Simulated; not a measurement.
# Angle-resolved view of ZrS2 on MoTe2

Wanted: the spectral function of ZrS2 on MoTe2 in each sheet's zone.

Main program and level: unnamed code; DFT, PBE, plane-wave PAW, default files, scalar-relativistic, in the first sound run; inputs show where later runs differ.

**1. The structure**

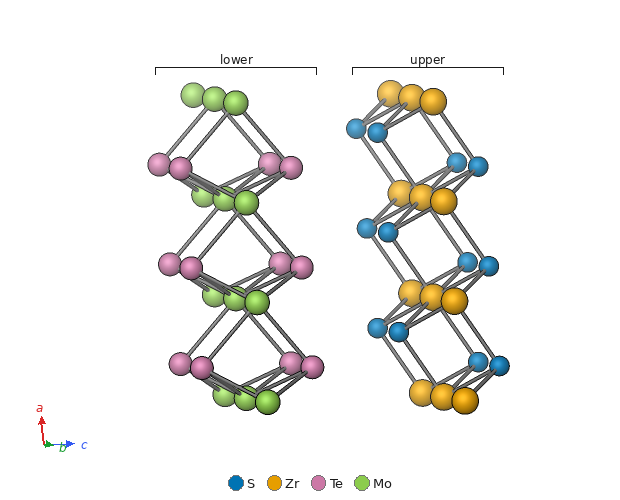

Start, viewed from the side, with the c axis across the page; sulfur blue, zirconium orange, tellurium pink, molybdenum green. 3×2×1 cells are drawn. Bonds to atoms that aren't drawn are left out. Some periodic images of atoms are drawn too.

The cell holds 6 atoms: 2 S, 1 Zr, 2 Te and 1 Mo. Cell: a = 3.595 Å, b = 3.595 Å, c = 23.646 Å, α = 90.0°, β = 90.0°, γ = 120.0°. It derives from ZrS2 and Te2Mo. How the cell was made: stack; lower: MoTe2; upper: ZrS2; cells lower: 1; cells upper: 1; strain percent: 0.96. Regions: upper, 3 atoms (2 S and 1 Zr); lower, 3 atoms (2 Te and 1 Mo). Vacuum lies along c.

As a file:

```cif
data_structure
_symmetry_space_group_name_H-M 'P 1'
_symmetry_Int_Tables_number 1
_cell_length_a 3.5951
_cell_length_b 3.5951
_cell_length_c 23.6456
_cell_angle_alpha 90.000
_cell_angle_beta 90.000
_cell_angle_gamma 120.000
_cell_volume 264.67
loop_
_atom_site_label
_atom_site_type_symbol
_atom_site_fract_x
_atom_site_fract_y
_atom_site_fract_z
_atom_site_occupancy
S1 S 0.33333 0.66667 0.70396 1
Zr2 Zr 0.00000 0.00000 0.64231 1
S3 S 0.66667 0.33333 0.58066 1
Te4 Te 0.33333 0.66667 0.44744 1
Mo5 Mo 0.00000 0.00000 0.37174 1
Te6 Te 0.33333 0.66667 0.29604 1
```

**2. Relaxing the atoms**

Levels and vacuum steps follow bond lengths, so the atoms are relaxed first. A dipole correction cancels the field between unlike faces. A dispersion term is on, which sets the spacing of the sheets.

input.yaml

```yaml
crystal:
  lattice:
    - [3.5951159275, 0.0, 0.0]
    - [-1.7975579638, 3.1134617228, 0.0]
    - [0.0, 0.0, 23.6456139903]
  atoms:
    - { symbol: S, position: [0.333333333, 0.666666667, 0.703962012] }
    - { symbol: Zr, position: [0.0, 0.0, 0.64230914] }
    - { symbol: S, position: [0.666666667, 0.333333333, 0.580656269] }
    - { symbol: Te, position: [0.333333333, 0.666666667, 0.447439175] }
    - { symbol: Mo, position: [0.0, 0.0, 0.371738581] }
    - { symbol: Te, position: [0.333333333, 0.666666667, 0.296037988] }
kpoints:
  mp_grid: { grid: [12, 12, 1] }
scf:
  occupations: { method: fermi_dirac, width: 0.02 }
  n_extra_bands: 8
hamiltonian:
  xc: pbe
  pseudopotentials: { kind: paw }
  dispersion: d3bj
output:
  forces: true
  write_potential: true
  volumetric_format: []
efield:
  axis: 3
  dipole_correction: true
relax:
  f_tol: 0.03
  max_steps: 45
```

Started as:

```sh
dft run input.yaml --threads 4 --pin off --max-ram 12288MiB --backend cpu --events-out ev --progress --plain --runs-dir out
```

Numbers of over 12 decimals in the logs are rounded to 6 here.

Output:

```text
scf.n_extra_bands = 8 over 35 filled bands (N_el = 70.0): the run solves 43 bands
Engine: dft, aarch64-unknown-linux-gnu
Pseudopotentials: kind: paw
Pseudopotential: S, paw, valence charge 6, recommended cutoff 420 eV (normal), S.paw
Pseudopotential: Zr, paw, valence charge 12, recommended cutoff 420 eV (normal), Zr.paw
Pseudopotential: Te, paw, valence charge 16, recommended cutoff 420 eV (normal), Te.paw
Pseudopotential: Mo, paw, valence charge 14, recommended cutoff 420 eV (normal), Mo.paw
Functional definition: PBE
  parameter kappa = 0.804
  parameter beta = 0.066725
  exchange = pbe_x(kappa = kappa, mu = beta*pi^2/3)
  correlation = pbe_c(beta = beta)
Crystal: 6 atoms, lattice volume = 264.671 Å³
Basis set: ecut = 420 eV, 5095 PW (Γ), exchange–correlation on 50×50×320 points (8 copies of the dense FFT grid, shifted against one another)
Bands: 43, of which v1, the nominal top of the filled ones, is band 35 counted from 1 (34 counted from 0)
Symmetry: 6 space group operations
Space group: P3m1 (ITA 156), of the structure as read, at distance tolerance 6.4e-5 Å
k-points: 19 of 144 (time reversal used)
Non-local potential: S, projectors of the file, l = 0: 2, l = 1: 2, l = 2: 2
Non-local potential: Zr, projectors of the file, l = 0: 3, l = 1: 2, l = 2: 2, l = 3: 2
Non-local potential: Te, projectors of the file, l = 0: 2, l = 1: 2, l = 2: 2, l = 3: 2
Non-local potential: Mo, projectors of the file, l = 0: 3, l = 1: 2, l = 2: 2, l = 3: 1
PAW form: soft (Blöchl's): semilocal exchange-correlation on the pseudo side does not see the compensation charge
PAW one-centre angular grid: S, 110 points (default); XC on 64 Gauss nodes
PAW one-centre angular grid: Zr, 590 points (default); XC on 64 Gauss nodes
PAW one-centre angular grid: Te, 590 points (default); XC on 64 Gauss nodes
PAW one-centre angular grid: Mo, 590 points (default); XC on 64 Gauss nodes
Initial density: superposition of atomic densities (neutral atoms: chi_scale 0, normalization atom), corrected by the library's trained network
Initial wavefunctions: pseudopotential atomic-orbital guess
Functional: x = pbe(κ = 0.804, μ = 0.219515), c = pbe(β = 0.066725)
SCF iter   1: F=—  HF=-24911.606179 eV  |F-HF|=—  |Δ(HF+E_count)|=         —  Δρ=3.13e-3  dr2=2.71e-1  ethr=1.77e-3  p=-0.087 e·Å  D=-5.96e-2 V/Å  ΔV_dip=1.41 eV  dr2_dipole=1.48e-1  V_vac-E_F(+/−)=5.77/4.36 eV  ⟨swp⟩=10.4  Hψ=3821  notcnv=0  defer=1
efield: sawtooth ramp at fractional position 0.9500 (placed from the atoms, in the widest stretch of the axis that holds none; the zero of the levels goes with the place), width 0.1000; the density the first Hamiltonian is built on has a dipole p = -0.087 e·Å; the dipole correction subtracts the counter field D = -5.96e-2 V/Å, which shifts the + side's vacuum level by +1.41 eV against the − side's; the planar-averaged density in the ramp window peaks in size at 6.1e-5 e/Å³
preconditioner: auto → Resta (q_TF=auto, 2.186 Å⁻¹)  ε∞=4.4  [insulator: Δε(μ)=0.932 eV  Ē_g=7.231 eV  σ=0.020 eV  W_gap=1.00  n_scr=58 (ndim 8)  ℏωp=13.3 eV  f_vac=0.453  D(μ)=0.00/eV (n_scr^D=0)  ε∞_Penn≈4.4  vacuum switching on, ρ_ref=3.8e-3 e/Å³]
SCF iter   2: F=—  HF=-24911.578915 eV  |F-HF|=—  |Δ(HF+E_count)|=   2.73e-2  Δρ=3.41e-3  dr2=1.61e-1  ethr=3.88e-4  p=-0.013 e·Å  D=-9.10e-3 V/Å  ΔV_dip=0.22 eV  dr2_dipole=5.01e-2  V_vac-E_F(+/−)=5.25/5.04 eV  ⟨swp⟩=3.0  Hψ=1278  notcnv=0  defer=32
preconditioner: auto → LDOS  [insulator: Δε(μ)=0.128 eV  Ē_g=7.246 eV  σ=0.020 eV  W_gap=0.62  n_scr=58 (ndim 8)  ℏωp=13.3 eV  f_vac=0.453  D(μ)=0.98/eV (n_scr^D=6)  ε∞_Penn≈4.4  β→1.0]
SCF iter   3: F=—  HF=-24911.563386 eV  |F-HF|=—  |Δ(HF+E_count)|=   1.55e-2  Δρ=1.27e-3  dr2=2.22e-2  ethr=2.30e-4  p=-0.034 e·Å  D=-2.32e-2 V/Å  ΔV_dip=0.55 eV  dr2_dipole=5.14e-3  V_vac-E_F(+/−)=5.41/4.86 eV  ⟨swp⟩=2.9  Hψ=1075  notcnv=0  defer=32
SCF iter   4: F=—  HF=-24911.562892 eV  |F-HF|=—  |Δ(HF+E_count)|=   4.94e-4  Δρ=1.13e-3  dr2=1.58e-2  ethr=3.17e-5  p=-0.033 e·Å  D=-2.26e-2 V/Å  ΔV_dip=0.53 eV  dr2_dipole=4.45e-4  V_vac-E_F(+/−)=5.36/4.83 eV  ⟨swp⟩=3.0  Hψ=1220  notcnv=0  defer=33
SCF iter   5: F=—  HF=-24911.561769 eV  |F-HF|=—  |Δ(HF+E_count)|=   1.12e-3  Δρ=4.71e-4  dr2=6.86e-3  ethr=2.26e-5  p=-0.024 e·Å  D=-1.67e-2 V/Å  ΔV_dip=0.40 eV  dr2_dipole=3.45e-3  V_vac-E_F(+/−)=5.34/4.94 eV  ⟨swp⟩=2.4  Hψ=1084  notcnv=0  defer=32
SCF iter   6: F=—  HF=-24911.561802 eV  |F-HF|=—  |Δ(HF+E_count)|=   3.31e-5  Δρ=3.29e-4  dr2=4.21e-3  ethr=9.80e-6  p=-0.031 e·Å  D=-2.13e-2 V/Å  ΔV_dip=0.50 eV  dr2_dipole=1.77e-3  V_vac-E_F(+/−)=5.39/4.89 eV  ⟨swp⟩=2.0  Hψ=932  notcnv=0  defer=32
SCF iter   7: F=—  HF=-24911.561585 eV  |F-HF|=—  |Δ(HF+E_count)|=   2.17e-4  Δρ=1.96e-4  dr2=1.52e-3  ethr=6.02e-6  p=-0.030 e·Å  D=-2.03e-2 V/Å  ΔV_dip=0.48 eV  dr2_dipole=6.81e-4  V_vac-E_F(+/−)=5.38/4.90 eV  ⟨swp⟩=1.3  Hψ=832  notcnv=0  defer=32
SCF iter   8: F=—  HF=-24911.561473 eV  |F-HF|=—  |Δ(HF+E_count)|=   1.12e-4  Δρ=4.36e-5  dr2=1.87e-5  ethr=2.17e-6  p=-0.028 e·Å  D=-1.92e-2 V/Å  ΔV_dip=0.45 eV  dr2_dipole=8.11e-6  V_vac-E_F(+/−)=5.36/4.91 eV  ⟨swp⟩=1.7  Hψ=888  notcnv=0  defer=32
SCF iter   9: F=-24911.561473 eV  HF=-24911.561473 eV  |F-HF|=4.99e-7  |Δ(HF+E_count)|=   6.88e-8  Δρ=1.36e-5  dr2=9.57e-7  ethr=2.67e-8  p=-0.028 e·Å  D=-1.91e-2 V/Å  ΔV_dip=0.45 eV  dr2_dipole=3.04e-7  V_vac-E_F(+/−)=5.36/4.91 eV  ⟨swp⟩=12.0  Hψ=6461  notcnv=0
SCF 1 converged in 9 iterations: F = -24911.561473 eV  dr2 = 9.57e-7
  greatest PAW one-centre occupation: 0.998 electrons in one spin orbital (limit 2), on the Mo atom at site 4 (counted from 0), in its partial waves of l = 0
relax step   1: F+E_penalty+E_count = -24911.56147257 eV  Δ(F+E_penalty+E_count) = +0.000e0 eV  max|allowed force component| = 4.136e-1 eV/Å  Δτ_max = 0.0000 Å  (9 SCF iters, dr2 threshold 2.25e-5 eV, accepted)
Initial density: handed on by an earlier stage of this run
Initial wavefunctions: those handed on with the density
iter 1 solved again at ethr=2.86e-4 eV; its pass at ethr=3.10e-3 eV (dr2=2.00e-1 eV) is discarded
SCF iter   1: F=—  HF=-24911.598527 eV  |F-HF|=—  |Δ(HF+E_count)|=         —  Δρ=8.47e-3  dr2=2.01e-1  ethr=2.86e-4  p=-0.028 e·Å  D=-1.91e-2 V/Å  ΔV_dip=0.45 eV  dr2_dipole=8.23e-6  V_vac-E_F(+/−)=5.39/4.94 eV  ⟨swp⟩=1.8  Hψ=3316  notcnv=0  defer=25
[...]
relax step   2: F+E_penalty+E_count = -24911.56626056 eV  Δ(F+E_penalty+E_count) = -4.788e-3 eV  max|allowed force component| = 3.556e-1 eV/Å  Δτ_max = 0.1942 Å  (7 SCF iters, dr2 threshold 1.07e-5 eV, accepted)
SCF iter   1: F=—  HF=-24911.585880 eV  |F-HF|=—  |Δ(HF+E_count)|=         —  Δρ=3.21e-3  dr2=2.90e-2  ethr=4.21e-4  p=-0.035 e·Å  D=-2.38e-2 V/Å  ΔV_dip=0.56 eV  dr2_dipole=3.83e-5  V_vac-E_F(+/−)=5.49/4.92 eV  ⟨swp⟩=4.8  Hψ=1851  notcnv=0  defer=33
efield: sawtooth ramp at fractional position 0.9500 (handed on by an earlier solve), width 0.1000; the density the first Hamiltonian is built on has a dipole p = -0.035 e·Å; the dipole correction subtracts the counter field D = -2.38e-2 V/Å, which shifts the + side's vacuum level by +0.56 eV against the − side's; the planar-averaged density in the ramp window peaks in size at 5.6e-6 e/Å³
preconditioner: auto → LDOS  [metal: Δε(μ)=0.031 eV  Ē_g=7.231 eV  σ=0.020 eV  W_gap=0.36  n_scr=58 (ndim 8)  ℏωp=13.3 eV  f_vac=0.459  D(μ)=0.83/eV (n_scr^D=4)  β→1.0]
SCF iter   2: F=—  HF=-24911.591328 eV  |F-HF|=—  |Δ(HF+E_count)|=   5.45e-3  Δρ=2.37e-3  dr2=8.83e-2  ethr=4.14e-5  p=-0.019 e·Å  D=-1.29e-2 V/Å  ΔV_dip=0.31 eV  dr2_dipole=3.19e-3  V_vac-E_F(+/−)=5.41/5.10 eV  ⟨swp⟩=3.5  Hψ=1655  notcnv=0  defer=31
SCF iter   3: F=—  HF=-24911.594710 eV  |F-HF|=—  |Δ(HF+E_count)|=   3.38e-3  Δρ=2.30e-3  dr2=1.38e-1  ethr=4.14e-5  p=-0.050 e·Å  D=-3.41e-2 V/Å  ΔV_dip=0.81 eV  dr2_dipole=2.43e-2  V_vac-E_F(+/−)=5.43/4.62 eV  ⟨swp⟩=4.4  Hψ=1394  notcnv=0  defer=31
SCF iter   4: F=—  HF=-24911.586475 eV  |F-HF|=—  |Δ(HF+E_count)|=   8.24e-3  Δρ=1.50e-3  dr2=5.81e-2  ethr=4.14e-5  p=-0.043 e·Å  D=-2.93e-2 V/Å  ΔV_dip=0.69 eV  dr2_dipole=9.32e-3  V_vac-E_F(+/−)=5.43/4.73 eV  ⟨swp⟩=2.6  Hψ=1026  notcnv=0  defer=31
SCF iter   5: F=—  HF=-24911.580778 eV  |F-HF|=—  |Δ(HF+E_count)|=   5.70e-3  Δρ=3.50e-4  dr2=2.36e-3  ethr=4.14e-5  p=-0.034 e·Å  D=-2.30e-2 V/Å  ΔV_dip=0.54 eV  dr2_dipole=3.65e-4  V_vac-E_F(+/−)=5.43/4.88 eV  ⟨swp⟩=3.0  Hψ=1078  notcnv=0  defer=31
SCF iter   6: F=—  HF=-24911.580621 eV  |F-HF|=—  |Δ(HF+E_count)|=   1.57e-4  Δρ=6.26e-5  dr2=4.43e-5  ethr=3.37e-6  p=-0.031 e·Å  D=-2.13e-2 V/Å  ΔV_dip=0.50 eV  dr2_dipole=1.72e-6  V_vac-E_F(+/−)=5.43/4.92 eV  ⟨swp⟩=2.0  Hψ=987  notcnv=0  defer=31
SCF iter   7: F=-24911.580614 eV  HF=-24911.580615 eV  |F-HF|=2.95e-7  |Δ(HF+E_count)|=   6.33e-6  Δρ=2.08e-5  dr2=1.32e-6  ethr=1.13e-8  p=-0.031 e·Å  D=-2.13e-2 V/Å  ΔV_dip=0.50 eV  dr2_dipole=1.90e-8  V_vac-E_F(+/−)=5.43/4.93 eV  ⟨swp⟩=10.8  Hψ=6777  notcnv=0
SCF 3 converged in 7 iterations: F = -24911.580614 eV  dr2 = 1.32e-6
relax step   3: F+E_penalty+E_count = -24911.58061430 eV  Δ(F+E_penalty+E_count) = -1.435e-2 eV  max|allowed force component| = 2.916e-2 eV/Å  Δτ_max = 0.0812 Å  (7 SCF iters, dr2 threshold 7.91e-6 eV, accepted)
iter 1 solved again at ethr=1.88e-9 eV; its pass at ethr=3.10e-3 eV (dr2=1.32e-6 eV) is discarded
SCF iter   1: F=—  HF=-24911.580586 eV  |F-HF|=—  |Δ(HF+E_count)|=         —  Δρ=2.08e-5  dr2=1.31e-6  ethr=1.88e-9  p=-0.031 e·Å  D=-2.13e-2 V/Å  ΔV_dip=0.50 eV  dr2_dipole=2.16e-8  V_vac-E_F(+/−)=5.43/4.93 eV  ⟨swp⟩=1.0  Hψ=2090  notcnv=0  defer=31
efield: sawtooth ramp at fractional position 0.9500 (handed on by an earlier solve), width 0.1000; the density the first Hamiltonian is built on has a dipole p = -0.031 e·Å; the dipole correction subtracts the counter field D = -2.13e-2 V/Å, which shifts the + side's vacuum level by +0.50 eV against the − side's; the planar-averaged density in the ramp window peaks in size at 5.8e-6 e/Å³
preconditioner: auto → LDOS  [metal: Δε(μ)=0.028 eV  Ē_g=7.234 eV  σ=0.020 eV  W_gap=0.32  n_scr=58 (ndim 8)  ℏωp=13.3 eV  f_vac=0.459  D(μ)=0.85/eV (n_scr^D=4)  β→1.0]
SCF iter   2: F=—  HF=-24911.580616 eV  |F-HF|=—  |Δ(HF+E_count)|=   3.00e-5  Δρ=2.46e-5  dr2=5.29e-6  ethr=1.88e-9  p=-0.031 e·Å  D=-2.12e-2 V/Å  ΔV_dip=0.50 eV  dr2_dipole=1.32e-7  V_vac-E_F(+/−)=5.43/4.93 eV  ⟨swp⟩=2.4  Hψ=1291  notcnv=0  defer=31
SCF iter   3: F=—  HF=-24911.580615 eV  |F-HF|=—  |Δ(HF+E_count)|=   5.08e-7  Δρ=1.17e-5  dr2=1.58e-6  ethr=1.88e-9  p=-0.031 e·Å  D=-2.12e-2 V/Å  ΔV_dip=0.50 eV  dr2_dipole=1.40e-8  V_vac-E_F(+/−)=5.43/4.93 eV  ⟨swp⟩=2.3  Hψ=1228  notcnv=0  defer=31
SCF iter   4: F=-24911.580615 eV  HF=-24911.580615 eV  |F-HF|=7.57e-8  |Δ(HF+E_count)|=   1.55e-7  Δρ=2.93e-6  dr2=8.08e-8  ethr=1.43e-10  p=-0.031 e·Å  D=-2.12e-2 V/Å  ΔV_dip=0.50 eV  dr2_dipole=8.45e-9  V_vac-E_F(+/−)=5.43/4.93 eV  ⟨swp⟩=9.1  Hψ=5763  notcnv=0
SCF 4 converged in 4 iterations: F = -24911.580615 eV  dr2 = 8.08e-8
relax step   4: F+E_penalty+E_count = -24911.58061494 eV  Δ(F+E_penalty+E_count) = -6.415e-7 eV  max|allowed force component| = 2.917e-2 eV/Å  Δτ_max = 0.0000 Å  (4 SCF iters, accepted)
NSCF: frozen V_eff on 19 k-points
the band table was solved once a step of the walk had ended and its energy, with any forces and stress, was formed, with the checks that follow a solve (4504 applications of the Hamiltonian). They found nothing against the state; the energy, forces and stress were not computed again (output.eigenvalues in the input reference)
SCF converged after 4 iterations
Free energy (F): -24911.580615 eV
Harris-Foulkes:  -24911.580615 eV  (|F-HF|=7.57e-8)
Internal energy: -24911.579520 eV  (E = F + TS)
E sigma→0 (E₀):  -24911.580067 eV
Entropy (-TS):   -0.001095 eV (-0.183 meV/atom)
Fermi energy:    3.142999 eV
Dipole field:    D = -0.021342 V/Å  (p = -0.031216 e·Å, saw-weighted, corrected)
Work function:   Φ+ = 5.4300 eV   Φ− = 4.9254 eV
Levels:          The Fermi level and band energies are counted from a zero that moves with the ramp; work functions are not
--- Per-component energies (eV) ---
  E_band       = -1271.400114
  E_kinetic    = 1350.894904
  E_local      = -47877.749821  (includes V_loc(G=0)·N_el)
  E_nonlocal   = -341.622915
  E_hartree    = 23698.810631
  E_xc         = -789.389942
  E_vxc        = -804.915574  (∫ρ·V_xc dr)
  E_paw        = -16680.807507  (= ΣΔE_a)
  E_vpaw       = -994.414526  (= ΣTr[D̂ρ^β])
  E_aug_tail   = -0.000340  (compensation charges beyond the density's cutoff)
  E_efield     = 0.000333  (sawtooth field / dipole correction)
  E_vefield    = -1.213288  (∫n·V_field dr)
  E_ewald      = 15730.583716
  E_disp       = -2.298578  (pairwise vdW)
  E_smearing   = -0.001095  (= −TS)
  E_closure    = -0.000000  (closes the sum)
  Σ components = -24911.580615   (vs F -24911.580615, Δ=0.00e0)
--- Forces (eV/Å), atoms counted from 1 ---
  atom   1  S      0.00000000    -0.00000000     0.00549881
  atom   2  Zr    -0.00000000    -0.00000000     0.01875751
  atom   3  S     -0.00000000     0.00000000    -0.02917455
  atom   4  Te    -0.00000000    -0.00000000    -0.00671449
  atom   5  Mo     0.00000000     0.00000000    -0.00500916
  atom   6  Te     0.00000000    -0.00000000     0.01664387
  max |Σ_I F_I| component: 2.00e-6 eV/Å
--- Band table (eV; the first three rows and the last of 19) ---
  k-point 0: bands = [... 31 lower, 2.1638, 2.2012, 2.2012, 3.0559, 3.9053, 3.9053, 4.7588, 6.0629, ... 4 higher]
  k-point 1: bands = [... 31 lower, 1.9612, 2.0724, 2.4620, 3.0217, 3.9596, 4.1600, 4.8575, 5.7235, ... 4 higher]
  k-point 2: bands = [... 31 lower, 1.6939, 1.7732, 2.5005, 2.8338, 3.8513, 4.6532, 4.9626, 5.1892, ... 4 higher]
  k-point 18: bands = [... 31 lower, 0.3154, 0.6004, 1.5170, 3.1368, 4.1011, 4.7752, 5.0054, 5.2888, ... 4 higher]
--- Relaxed structure (4 steps of the walk, 4 accepted, 0 SCFs on fresh bases) ---
  F+E_penalty+E_count = -24911.58061494 eV   max|allowed force component| = 2.917e-2 eV/Å
  atoms:
    - { symbol: S, position: [0.333333, 0.666667, 0.701491] }
    - { symbol: Zr, position: [1.1358048126907364e-17, -1.796461443206508e-17, 0.638830] }
    - { symbol: S, position: [0.666667, 0.333333, 0.575880] }
    - { symbol: Te, position: [0.333333, 0.666667, 0.450643] }
    - { symbol: Mo, position: [1.3367655255765713e-17, -1.6959810867649694e-17, 0.375410] }
    - { symbol: Te, position: [0.333333, 0.666667, 0.299888] }
```

The job ended after 19 s (4 threads of Arm Neoverse V2, shared host; peak memory 0.7 GiB).

Step by step:

```csv
step,energy less that of the first step (eV),largest force component (eV/Å)
1,0.0000,0.4136
2,-0.0048,0.3556
3,-0.0191,0.0292
4,-0.0191,0.0292
```

The run keeps the 6 symmetry operations that it works with, so distortions that break them were not tested.

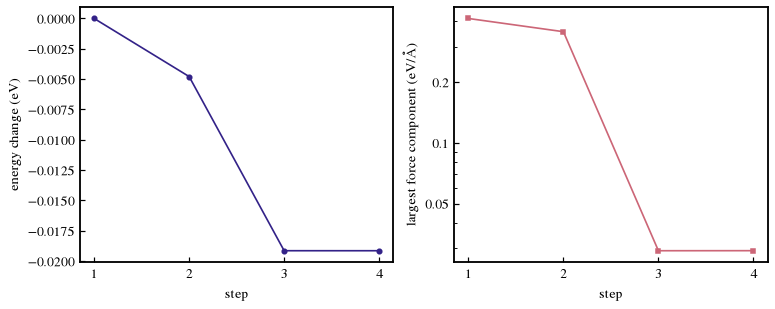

Energy and largest force along the relaxation.

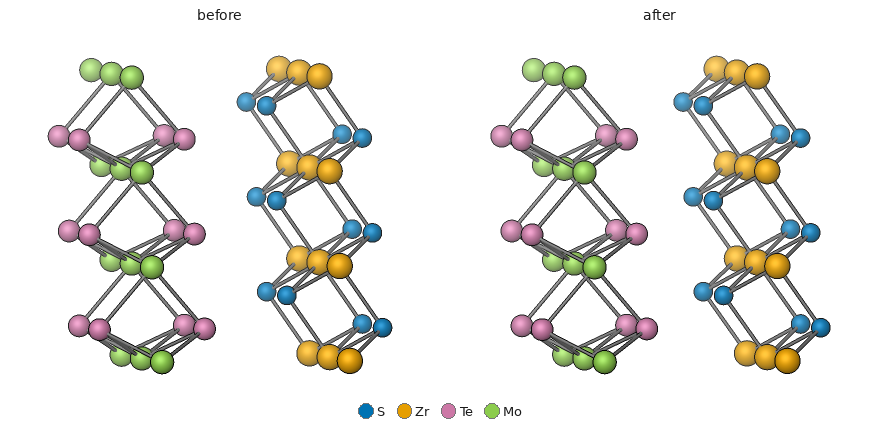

Before and after, at one scale. Bonds to atoms that aren't drawn are left out.

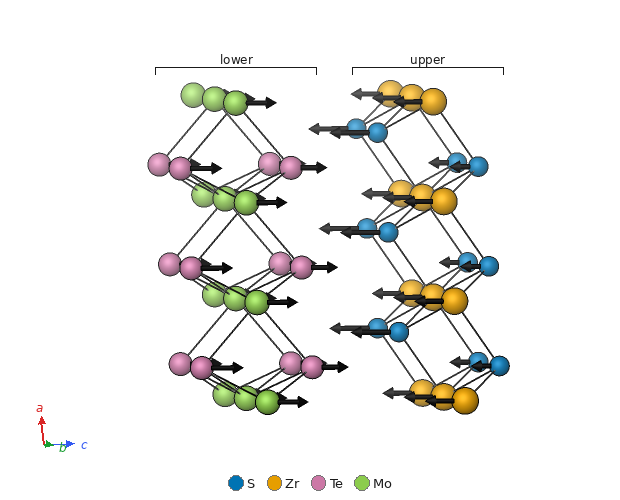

Displacements in the relaxation, exaggerated; the longest in the cell stands for 0.11 Å. Bonds to atoms that aren't drawn are left out. 3×2×1 cells are drawn. Some periodic images of atoms are drawn too.

The atoms that moved most (Å):

```csv
atom,dx,dy,dz,length
S3,0.000,0.000,-0.113,0.113
Te6,0.000,0.000,0.091,0.091
Mo5,0.000,0.000,0.087,0.087
Zr2,0.000,0.000,-0.082,0.082
Te4,0.000,0.000,0.076,0.076
S1,0.000,0.000,-0.058,0.058
```

Final coordinates:

```xyz
6
Lattice="3.5951 0.0000 0.0000 -1.7976 3.1135 0.0000 0.0000 0.0000 23.6456" Properties=species:S:1:pos:R:3
S     0.0000    2.0756   16.5872
Zr    0.0000    0.0000   15.1055
S     1.7976    1.0378   13.6170
Te    0.0000    2.0756   10.6557
Mo    0.0000    0.0000    8.8768
Te    0.0000    2.0756    7.0910
```

This step gave:

```
free energy               : -24911.5806 eV
energy at zero smearing   : -24911.5801 eV
smearing term TS          : 0.001095 eV
Fermi energy              : 3.143 eV
symmetry operations       : 6
work function, upper face : 5.429 eV
work function, lower face : 4.927 eV
```

The relaxation ends 3.2 meV an atom lower, with a largest force component of 0.029 eV/Å.

(Part 1 of 3 ends here.)

[Logs are printed without paths, hosts, clocks, repeated set-up lines and the standing remarks that a program may print on its own settings, such as how far it seeks lower states.]

[Hosts, paths, dates, database ids (printed as entryN), source tags and the programs' standing remarks are cut or masked in the printed files.]

[Maps of the electrostatic potential energy from the program leave out the sawtooth potential of an applied field or a dipole correction, so their vacuum need not be flat; work functions include it.]
